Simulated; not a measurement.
# Layer-resolved density of states of N/Ta(100)

The density of states of N/Ta(100), projected onto the atoms of each layer (PBE, 5 × 5 k-points in the plane). Symbols along the top name the layers, the dashed line is the Fermi level. The brightest or darkest 1 % of values share one colour.

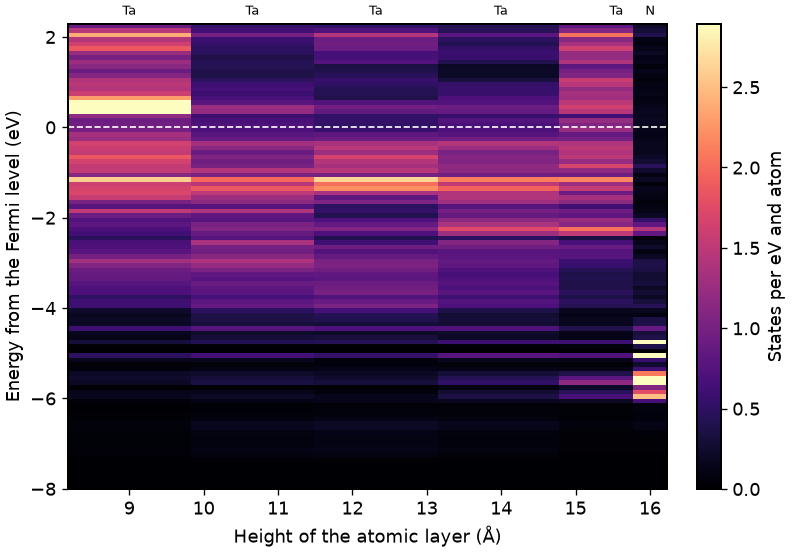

The filled N states in this window gather around −5.7 eV: 58 % of them lie within 0.75 eV of it. Within 1 eV of the Fermi level the Ta layer at 9.0 Å has the most states, 1.78 per eV and atom, and the N layer at 16.0 Å (one atom a cell, where full layers have four) the fewest, 0.17. There is one N atom to 43.8 Å² of surface. N sits on the upper face alone, in hollows; whether it would rather sit elsewhere isn't told here. The lower face is bare. Only some of the empty bands were computed, so the map stops below the last of them and may lack states near its top. Spin–orbit coupling is left out.

Measured cost: 4.6 min on 4 threads of Arm Neoverse V2, shared host (relaxation of atoms and DOS, PBE, Ta20N, 21 atoms, k-mesh 5×5×1, cutoff 420 eV).
